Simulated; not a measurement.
# Grüneisen parameters and expansion of ZrB2 (P6/mmm), part 2 of 4

Which modes of ZrB2 drive its thermal expansion?

DFT PBEsol, scalar-relativistic, plane waves, PAW; PAW set soft_1.

So far. Step 2 (A first coarse run): The start is under -3.8 GPa at this level and looks like a metal on this mesh. Step 4 (Tight relaxation): The residual pressure is 0.0021 GPa, small enough for phonons.

## Step 5: Phonons, V/V0 1

Phonons at this volume give one point of F(V, T); meshes stay fixed along the series.

The input, input.yaml:

```yaml
crystal:
  lattice:
    - [3.1547371425, 0.0, 0.0]
    - [-1.5773685713, 2.7320825077, 0.0]
    - [0.0, 0.0, 3.5074337019]
  atoms:
    - { symbol: Zr, position: [0.0, 0.0, 0.0] }
    - { symbol: B, position: [0.3333333333, 0.6666666667, 0.5] }
    - { symbol: B, position: [0.6666666667, 0.3333333333, 0.5] }
kpoints:
  mp_grid: { grid: [15, 15, 12] }
hamiltonian:
  xc: pbesol
  pseudopotentials: { kind: paw, paw: { folder: soft_1 }, xc_functional: pbe }
scf:
  occupations: { method: methfessel_paxton, width: 0.2 }
  lower_state_search: "off"
output:
  eigenvalues: true
phonons:
  method: dfpt
  qmesh: [3, 3, 4]
  temperatures: { t_max: 1000, t_step: 50 }
  qpath:
    path:
      - [[0.0, 0.0, 0.0], [0.5, 0.0, 0.0], [0.33333333, 0.33333333, 0.0], [0.0, 0.0, 0.0], [0.0, 0.0, 0.5], [0.5, 0.0, 0.5], [0.33333333, 0.33333333, 0.5], [0.0, 0.0, 0.5]]
      - [[0.5, 0.0, 0.5], [0.5, 0.0, 0.0]]
      - [[0.33333333, 0.33333333, 0.0], [0.33333333, 0.33333333, 0.5]]
    npoints: 10
```

On the command line:

```
$ dft run input.yaml --threads 18 --pin off --max-ram 92160MiB --backend cuda --events-out ev --progress --plain --runs-dir out --max-vram 78GiB
```

Numbers of over 12 decimals in the logs are rounded to 6 here.

What it wrote:

```text
Warning: phonons: the dynamical matrix that this run interpolates holds no multipole term above the dipole-dipole one, and a site of this crystal is no centre of inversion, so its interpolated transverse optical and acoustic branches and sound speeds can stay off near Gamma, and the density of states and the thermodynamics with them. What a run solves at a wave vector of phonons.qpoints, Gamma apart, where the deck admits one, is free of this, and under fd what a larger phonons.supercell samples
[...]
Crystal: 3 atoms, lattice volume = 30.231 Å³
Basis set: ecut = 420 eV, 563 PW (Γ), exchange–correlation on 48×48×48 points (8 copies of the dense FFT grid, shifted against one another)
Bands: 13, of which v1, the nominal top of the filled ones, is band 9 counted from 1 (8 counted from 0)
Symmetry: 24 space group operations
k-points: 189 of 2700
[...]
SCF iter   1: F=—  HF=-4437.738406 eV  |F-HF|=—  |Δ(HF+E_count)|=         —  Δρ=5.50e-2  dr2=1.67e0  ethr=3.10e-3  ⟨swp⟩=5.0  Hψ=12022  notcnv=0
[...]
SCF iter   2: F=—  HF=-4437.353267 eV  |F-HF|=—  |Δ(HF+E_count)|=   3.85e-1  S|Δr|=    0.00e0  Δρ=2.76e-2  dr2=3.82e-1  ethr=3.10e-3  ⟨swp⟩=2.1  Hψ=4778  notcnv=0
[...]
SCF iter   8: F=-4437.242805 eV  HF=-4437.242805 eV  |F-HF|=0.00e0  |Δ(HF+E_count)|=  4.91e-11  S|Δr|=    0.00e0  Δρ=1.89e-7  dr2=4.23e-12  ethr=1.00e-12  ⟨swp⟩=3.9  Hψ=11765  notcnv=0
SCF 1 converged in 8 iterations: F = -4437.242805 eV  dr2 = 4.23e-12
[...]
SCF iter   4: F=-4437.242805 eV  HF=-4437.242805 eV  |F-HF|=1.82e-12  |Δ(HF+E_count)|=  9.09e-12  S|Δr|=    0.00e0  Δρ=2.37e-8  dr2=4.95e-14  ethr=1.00e-12  ⟨swp⟩=2.4  Hψ=7156  notcnv=0
SCF 2 converged in 4 iterations: F = -4437.242805 eV  dr2 = 4.95e-14
phonons: the bands overlap, so this run is a metal and interpolates without the dipole-dipole term. If the crystal is really an insulator or semiconductor, its LO-TO splitting is missing
[...]
NSCF: frozen V_eff on 189 k-points, pencils in batches of 32, up to order 52
[...]
NSCF: frozen V_eff on 189 k-points
[...]
DFPT response loops at q = (0, 0, 0) (fractional): preconditioner auto → Kerker (q_TF=auto, 2.502 Å⁻¹) (partly filled bands, converged f_vac=0.000); β = 1.00, the filter's whole step (`scf.mixing.beta` (0.50) is not read by the response loops under this deck's `scf.mixing.preconditioner`; to damp them name `kerker` or `kerker_dos`, under which they read `scf.mixing.beta`, and type it under 1.00, their step now; both keys bind the ground state too); Anderson in place of MSR1; while a model of the screening serves, it and β = 1 on shorter waves in the place of filter and β
[...]
SCF converged after 8 iterations
[...]
Free energy (F): -4437.242805 eV
[...]
Internal energy: -4437.243327 eV  (E = F + TS)
E sigma→0 (E₀):  -4437.242936 eV
Entropy (-TS):   0.000522 eV (0.174 meV/atom)
Fermi energy:    15.918435 eV
[...]
--- Band table (eV; the first three rows and the last of 189) ---
  k-point 0: bands = [... 5 lower, 13.2613, 13.2613, 13.2837, 13.6440, 19.4014, 19.4014, 20.2325, 20.2325]
  k-point 1: bands = [... 5 lower, 12.5607, 13.3282, 13.3282, 14.3340, 18.8270, 18.8270, 20.0089, 20.0089]
  k-point 2: bands = [... 5 lower, 11.6505, 13.5267, 13.5267, 15.1700, 17.9646, 17.9646, 19.4189, 19.4189]
  k-point 188: bands = [... 5 lower, 7.1441, 11.0116, 13.2599, 13.2599, 20.1312, 22.1556, 22.1556, 22.6750]
--- Phonons (Γ-DFPT): 4 representative perturbations + reference (Σ response iterations 16) ---
  ASR residual: 1.779e-4 → 0.000e0 eV/Å²; symmetrization residual: 6.584e-10 eV/Å²
  ASR residual per site (eV/Å²): 1.78e-4 3.89e-6 3.89e-6
  Γ frequencies (cm⁻¹): 0.00 0.00 0.00 461.80 461.80 480.55 570.96 787.48 787.48
--- Phonons (arbitrary-q DFPT): 9 irreducible q on the 3×3×4 mesh ---
  q = [0.0000, 0.0000, 0.0000] (star 1, of the zone-centre solve; hermiticity 4.18e-11, symmetrization 2.09e-11): -0.00 0.00 0.00 461.80 461.80 480.55 570.96 787.48 787.48
  q = [0.0000, 0.0000, 0.2500] (star 2, 4 solved perturbations in 1596 linear systems a pass and spin channel, the states on 324 of 2700 k-point pairs; hermiticity 2.71e-10, symmetrization 1.36e-10): 145.81 145.81 182.91 441.29 441.29 498.14 606.38 792.34 792.34
[...]
sum rule: each row above includes the acoustic sum rule's correction from the zone centre's row sums; it moved no ω² by more than (0.73 cm⁻¹)²
  mesh force constants: q→R imaginary residual 0.00e0; ASR residual 1.779e-4 → 0.000e0 eV/Å²; symmetrization residual 2.842e-14 eV/Å²
  interpolated dispersion: 93 rows × 9 modes
  density of states and harmonic sums: on the 24×24×20 q-mesh, interpolated from the force constants of a 3×3×4 supercell (no non-analytic term)
  largest difference from the sums on the solved wave vectors: F 1.49e-2 eV, S 2.20e-5 and C_V 7.16e-6 eV/K
  zero-point energy: 0.273410 eV/cell   skipped modes (ω ≤ 0): 3   left out of the sums: 2.89e-5 of the cell's modes: C_V's classical limit lies that fraction below 3 k_B per atom; for a crystal, a wire or a layer, F and S can be off by more, and a phonons.interpolated_qmesh denser along its periods is the remedy for the sampling
```

Elapsed: 5.4 s, on 1 × NVIDIA GB200 with 18 threads of Arm Neoverse V2, shared host; peak memory 1.9 GiB.

This step gave:

* lowest frequency on the path: 0 cm⁻¹
* zero-point energy: 0.2734 eV/cell
* point group: 6/mmm
* highest frequency: 792.7 cm⁻¹
* Debye temperature from the second moment: 986 K

No LO-TO term. The phonon branches at the labelled points (cm⁻¹):

```csv
point,branch 1,branch 2,branch 3,branch 4,branch 5,branch 6,branch 7,branch 8,branch 9
Γ,0,0,0,462,462,481,571,788,788
M,231,239,286,519,532,549,705,707,736
K,251,266,266,544,544,632,657,657,757
Γ,0,0,0,462,462,481,571,788,788
A,216,216,242,414,414,505,626,792,792
L,234,251,255,518,554,601,678,724,731
H,240,260,260,577,577,624,659,659,742
A,216,216,242,414,414,505,626,792,792
jump to L,234,251,255,518,554,601,678,724,731
M,231,239,286,519,532,549,705,707,736
jump to K,251,266,266,544,544,632,657,657,757
H,240,260,260,577,577,624,659,659,742
```

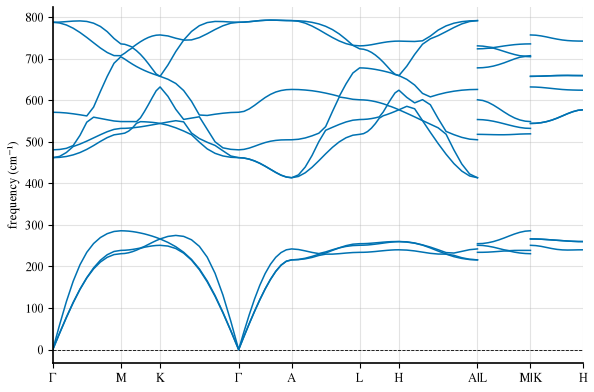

Phonon branches along the path.

The phonon density of states has structure finer than the step of the table below, so its rows give means over 50 cm⁻¹, whole bins alone (the curve runs from 5 to 795 cm⁻¹). Peaks (cm⁻¹: height): 235.0: 0.0620, 555.0: 0.0348, 745.0: 0.0393, 785.0: 0.0255.

Tetrahedra on 24 24 20, mean over bins of 10 cm⁻¹. The phonon density of states by wavenumber; means over each step:

```csv
wavenumber (cm⁻¹),phonon density of states (1/cm⁻¹/cell)
50,2.5e-4
100,0.00115
150,0.00354
200,0.0140
250,0.0389
300,0.00215
350,0
400,1.9e-4
450,0.00500
500,0.0183
550,0.0300
600,0.0171
650,0.00836
700,0.00744
750,0.0253
```

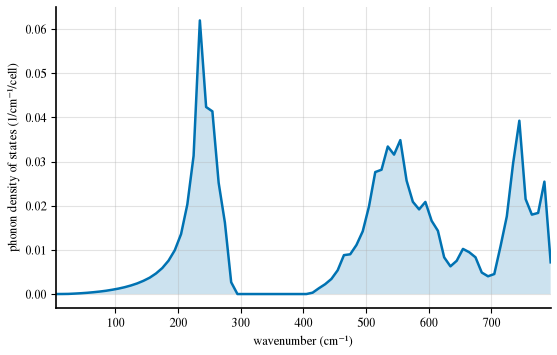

Phonon density of states against wavenumber.

Harmonic. Thermo, by row:

```csv
T (K),F_vib (meV/atom),S (J/mol-atom/K),C_V (J/mol-atom/K)
0,91.14,0,0
50,91.12,0.167,0.651
100,90.73,1.565,3.928
150,89.35,3.824,7.452
200,86.7,6.436,10.81
250,82.66,9.166,13.67
300,77.21,11.87,15.93
350,70.38,14.46,17.67
400,62.25,16.91,19
450,52.89,19.21,20.02
500,42.37,21.36,20.81
550,30.77,23.37,21.44
600,18.16,25.26,21.94
650,4.61,27.03,22.34
700,-9.84,28.7,22.67
750,-25.12,30.28,22.94
800,-41.2,31.76,23.17
850,-58.03,33.17,23.36
900,-75.57,34.51,23.52
950,-93.79,35.79,23.66
1000,-112.7,37.01,23.78
```

The modes has structure finer than the step of the table below, so its rows give means over 50 cm⁻¹, whole bins alone (the curve runs from -10 to 826 cm⁻¹). Peaks (cm⁻¹: height): B 547.6: 0.0329, 742.3: 0.0356; Zr 237.3: 0.0533.

Phonopy on the run's constants, 21x21x17 mesh, Gaussian sigma 6.0 cm⁻¹. Modes against wavenumber; means over each step; values in 1/cm⁻¹/cell:

```csv
wavenumber (cm⁻¹),B,Zr
50,5.0e-5,2.3e-4
100,1.9e-4,9.8e-4
150,4.2e-4,0.00313
200,7.2e-4,0.0136
250,5.2e-4,0.0378
300,2.1e-5,0.00234
350,0,0
400,2.3e-4,4.6e-6
450,0.00463,3.9e-4
500,0.0174,8.7e-4
550,0.0295,4.5e-4
600,0.0170,5.3e-5
650,0.00827,5.2e-5
700,0.00780,2.9e-5
750,0.0249,6.1e-5
800,0.00838,6.9e-6
```

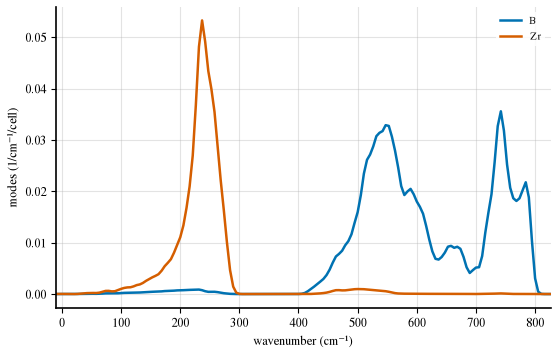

Modes against wavenumber.

No LO-TO term. The modes at Γ (shares of kinetic energy by element, %):

```csv
mode,frequency (cm⁻¹),symmetry,Zr %,B %
1,0.0,-,81,19
2,0.0,-,81,19
3,0.0,-,81,19
4,461.8,E1u,19,81
5,461.8,E1u,19,81
6,480.6,A2u,19,81
7,571.0,B1g,0,100
8,787.5,E2g,0,100
9,787.5,E2g,0,100
```

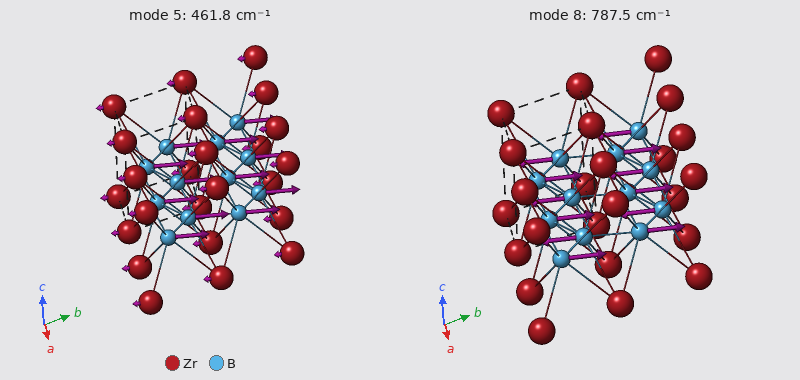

Displacement patterns of modes 5 and 8 at Γ; arrows are exaggerated. 3×2×1 cells are drawn. Some periodic images of atoms are drawn too.

No mode is imaginary beyond numerical noise at the solved wavevectors.

## Step 6: A cell at another volume, V/V0 1.015

The volume is fixed at the new value while shape and atoms relax, so that only the volume differs between members of the series.

input.yaml, the sections that differ from step 5:

```yaml
crystal:
  lattice:
    - [3.1704326106, 0.0, 0.0]
    - [-1.5852163053, 2.7456751817, 0.0]
    - [0.0, 0.0, 3.5248839081]
  atoms:
    - { symbol: Zr, position: [0.0, 0.0, 0.0] }
    - { symbol: B, position: [0.3333333333, 0.6666666667, 0.5] }
    - { symbol: B, position: [0.6666666667, 0.3333333333, 0.5] }
output:
  forces: true
  stress: true
  eigenvalues: true
relax:
  adjacent_minimum: "off"
  f_tol: 0.001
  max_steps: 60
  cell: { stress_tol: 0.01, fix: [volume] }
# kpoints, hamiltonian, scf: as in step 5
# phonons: removed
```

What it wrote:

```text
[...]
Crystal: 3 atoms, lattice volume = 30.684 Å³
Basis set: ecut = 420 eV, 575 PW (Γ), exchange–correlation on 48×48×48 points (8 copies of the dense FFT grid, shifted against one another)
Bands: 13, of which v1, the nominal top of the filled ones, is band 9 counted from 1 (8 counted from 0)
Symmetry: 24 space group operations
[...]
k-point 188: bands = [... 5 lower, 6.9642, 10.7797, 13.0188, 13.0188, 19.7943, 21.7672, 21.7672, 22.3053]
--- Relaxed structure (3 steps of the walk, 3 accepted, 1 SCFs on fresh bases) ---
[...]
cell:  # Å, volume = 30.6840 Å³
    - [3.169481, 0, 0.0]
    - [-1.584740, 2.744851, 0]
    - [0.0, 0, 3.527001]
  atoms:
    - { symbol: Zr, position: [0, 0, 0] }
    - { symbol: B, position: [0.333333, 0.666667, 0.500000] }
    - { symbol: B, position: [0.666667, 0.333333, 0.500000] }
[key lines of the parts left out:]
SCF converged after 4 iterations
Free energy (F): -4437.237646 eV
Fermi energy:    15.674164 eV
P = ⅓ Tr σ = -3.6103 GPa (-36.103 kbar)
```

Elapsed: 2.9 s, on 1 × NVIDIA GB200 with 18 threads; peak memory 1.1 GiB.

Little changed from the start: no atom moved by 0.005 Å and no cell edge by 0.1 %.

## Step 7: Phonons, V/V0 1.015

Phonons at this volume give one point of F(V, T); meshes stay fixed along the series.

input.yaml, the sections that differ from step 6:

```yaml
crystal:
  lattice:
    - [3.169480807, 0.0, 0.0]
    - [-1.5847404035, 2.7448508957, 0.0]
    - [0.0, 0.0, 3.52700129]
  atoms:
    - { symbol: Zr, position: [0.0, 0.0, 0.0] }
    - { symbol: B, position: [0.3333333333, 0.6666666667, 0.5] }
    - { symbol: B, position: [0.6666666667, 0.3333333333, 0.5] }
output:
  eigenvalues: true
phonons:
  method: dfpt
  qmesh: [3, 3, 4]
  temperatures: { t_max: 1000, t_step: 50 }
  qpath:
    path:
      - [[0.0, 0.0, 0.0], [0.5, 0.0, 0.0], [0.33333333, 0.33333333, 0.0], [0.0, 0.0, 0.0], [0.0, 0.0, 0.5], [0.5, 0.0, 0.5], [0.33333333, 0.33333333, 0.5], [0.0, 0.0, 0.5]]
      - [[0.5, 0.0, 0.5], [0.5, 0.0, 0.0]]
      - [[0.33333333, 0.33333333, 0.0], [0.33333333, 0.33333333, 0.5]]
    npoints: 10
# kpoints, hamiltonian, scf: as in step 6
# relax: removed
```

What it wrote:

```text
[...]
Crystal: 3 atoms, lattice volume = 30.684 Å³
Basis set: ecut = 420 eV, 575 PW (Γ), exchange–correlation on 48×48×48 points (8 copies of the dense FFT grid, shifted against one another)
Bands: 13, of which v1, the nominal top of the filled ones, is band 9 counted from 1 (8 counted from 0)
Symmetry: 24 space group operations
k-points: 189 of 2700
[...]
k-point 188: bands = [... 5 lower, 6.9642, 10.7797, 13.0188, 13.0188, 19.7943, 21.7672, 21.7672, 22.3053]
[...]
ASR residual: 1.378e-4 → 0.000e0 eV/Å²; symmetrization residual: 6.350e-12 eV/Å²
  ASR residual per site (eV/Å²): 1.38e-4 5.70e-6 5.70e-6
  Γ frequencies (cm⁻¹): 0.00 0.00 0.00 452.44 452.44 467.14 561.14 770.91 770.91
--- Phonons (arbitrary-q DFPT): 9 irreducible q on the 3×3×4 mesh ---
[...]
interpolated dispersion: 93 rows × 9 modes
[...]
[key lines of the parts left out:]
SCF converged after 8 iterations
Free energy (F): -4437.237646 eV
Fermi energy:    15.674164 eV
```

Elapsed: 5.5 s, on 1 × NVIDIA GB200 with 18 threads; peak memory 1.8 GiB; 21 s of CPU time.

No mode is imaginary beyond numerical noise at the solved wavevectors. The highest zone-centre mode (no LO–TO term) moved by -2.1 % for a volume change of +1.5 %.

## Step 8: Relaxing at fixed volume, V/V0 0.985

The volume is fixed at the new value while shape and atoms relax, so that only the volume differs between members of the series.

The cell differs from the one that the last finished run ended in (a 3.169 → 3.139 Å, b 3.169 → 3.139 Å, c 3.527 → 3.490 Å).

input.yaml, the sections that differ from step 7:

```yaml
crystal:
  lattice:
    - [3.1388839245, 0.0, 0.0]
    - [-1.5694419623, 2.7183532182, 0.0]
    - [0.0, 0.0, 3.4898081095]
  atoms:
    - { symbol: Zr, position: [0.0, 0.0, 0.0] }
    - { symbol: B, position: [0.3333333333, 0.6666666667, 0.5] }
    - { symbol: B, position: [0.6666666667, 0.3333333333, 0.5] }
output:
  forces: true
  stress: true
  eigenvalues: true
relax:
  adjacent_minimum: "off"
  f_tol: 0.001
  max_steps: 60
  cell: { stress_tol: 0.01, fix: [volume] }
# kpoints, hamiltonian, scf: as in step 7
# phonons: removed
```

What it wrote:

```text
[...]
Crystal: 3 atoms, lattice volume = 29.777 Å³
Basis set: ecut = 420 eV, 563 PW (Γ), exchange–correlation on 48×48×48 points (8 copies of the dense FFT grid, shifted against one another)
Bands: 13, of which v1, the nominal top of the filled ones, is band 9 counted from 1 (8 counted from 0)
Symmetry: 24 space group operations
[...]
--- Relaxed structure (3 steps of the walk, 3 accepted, 1 SCFs on fresh bases) ---
[...]
cell:  # Å, volume = 29.7771 Å³
    - [3.139785, 2.887588642216507e-11, 0.0]
    - [-1.569892, 2.719133, 0.0]
    - [0.0, 0.0, 3.487806]
  atoms:
    - { symbol: Zr, position: [0, 0, 0.0] }
    - { symbol: B, position: [0.333333, 0.666667, 0.5] }
    - { symbol: B, position: [0.666667, 0.333333, 0.5] }
[key lines of the parts left out:]
SCF converged after 4 iterations
Free energy (F): -4437.237368 eV
Fermi energy:    16.168988 eV
P = ⅓ Tr σ = 3.8923 GPa (38.923 kbar)
```

Run time: 3 s. Hardware: 1 × NVIDIA GB200 with 18 threads; peak memory 1 GiB; 13 s of CPU time.

Little changed from the start: no atom moved by 0.005 Å and no cell edge by 0.1 %.

## Step 9: Phonons, V/V0 0.985

The same q-mesh and k-mesh are kept at every volume, so that much of their error can cancel in the differences.

input.yaml, the sections that differ from step 8:

```yaml
crystal:
  lattice:
    - [3.1397846831, 0.0, 0.0]
    - [-1.5698923416, 2.7191332979, 0.0]
    - [0.0, 0.0, 3.4878060464]
  atoms:
    - { symbol: Zr, position: [0.0, 0.0, 0.0] }
    - { symbol: B, position: [0.3333333333, 0.6666666667, 0.5] }
    - { symbol: B, position: [0.6666666667, 0.3333333333, 0.5] }
output:
  eigenvalues: true
phonons:
  method: dfpt
  qmesh: [3, 3, 4]
  temperatures: { t_max: 1000, t_step: 50 }
  qpath:
    path:
      - [[0.0, 0.0, 0.0], [0.5, 0.0, 0.0], [0.33333333, 0.33333333, 0.0], [0.0, 0.0, 0.0], [0.0, 0.0, 0.5], [0.5, 0.0, 0.5], [0.33333333, 0.33333333, 0.5], [0.0, 0.0, 0.5]]
      - [[0.5, 0.0, 0.5], [0.5, 0.0, 0.0]]
      - [[0.33333333, 0.33333333, 0.0], [0.33333333, 0.33333333, 0.5]]
    npoints: 10
# kpoints, hamiltonian, scf: as in step 8
# relax: removed
```

What it wrote:

```text
[...]
Crystal: 3 atoms, lattice volume = 29.777 Å³
Basis set: ecut = 420 eV, 563 PW (Γ), exchange–correlation on 48×48×48 points (8 copies of the dense FFT grid, shifted against one another)
Bands: 13, of which v1, the nominal top of the filled ones, is band 9 counted from 1 (8 counted from 0)
Symmetry: 24 space group operations
k-points: 189 of 2700
[...]
k-point 188: bands = [... 5 lower, 7.3289, 11.2513, 13.5087, 13.5087, 20.4767, 22.5546, 22.5546, 23.0547]
[...]
ASR residual: 1.875e-4 → 0.000e0 eV/Å²; symmetrization residual: 6.680e-10 eV/Å²
  ASR residual per site (eV/Å²): 1.87e-4 3.48e-6 3.48e-6
  Γ frequencies (cm⁻¹): 0.00 0.00 0.00 471.36 471.36 494.23 580.97 804.47 804.47
--- Phonons (arbitrary-q DFPT): 9 irreducible q on the 3×3×4 mesh ---
[...]
interpolated dispersion: 93 rows × 9 modes
[...]
[key lines of the parts left out:]
SCF converged after 8 iterations
Free energy (F): -4437.237368 eV
Fermi energy:    16.168988 eV
```

Run time: 5.2 s. Hardware: 1 × NVIDIA GB200 with 18 threads; peak memory 1.8 GiB; 22 s of CPU time.

No LO-TO term. Phonon branches along the path, in cm⁻¹:

```csv
point,branch 1,branch 2,branch 3,branch 4,branch 5,branch 6,branch 7,branch 8,branch 9
Γ,0,0,0,471,471,494,581,804,804
M,235,244,292,526,543,559,723,724,746
K,257,272,272,554,554,639,671,671,776
Γ,0,0,0,471,471,494,581,804,804
A,221,221,249,422,422,517,635,808,808
L,240,256,259,525,565,610,694,734,750
H,246,265,265,587,587,631,673,673,761
A,221,221,249,422,422,517,635,808,808
jump to L,240,256,259,525,565,610,694,734,750
M,235,244,292,526,543,559,723,724,746
jump to K,257,272,272,554,554,639,671,671,776
H,246,265,265,587,587,631,673,673,761
```

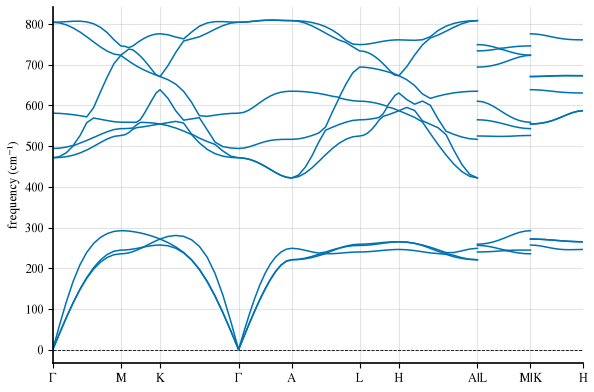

Phonon branches along the path.

No mode is imaginary beyond numerical noise at the solved wavevectors. The highest zone-centre mode (no LO–TO term) moved by +2.2 % for a volume change of -1.5 %.

(Part 2 of 4 ends here.)

[Logs are printed without paths, hosts, clocks, repeated set-up lines and the standing remarks that a program may print on its own settings, such as how far it seeks lower states.]

[Hosts, paths, dates, database ids (printed as entryN), source tags and the programs' standing remarks are cut or masked in the printed files.]

[A step with changed settings may run another functional than the one named; its input shows which.]

[Of the runs on displaced cells, only some may be shown.]
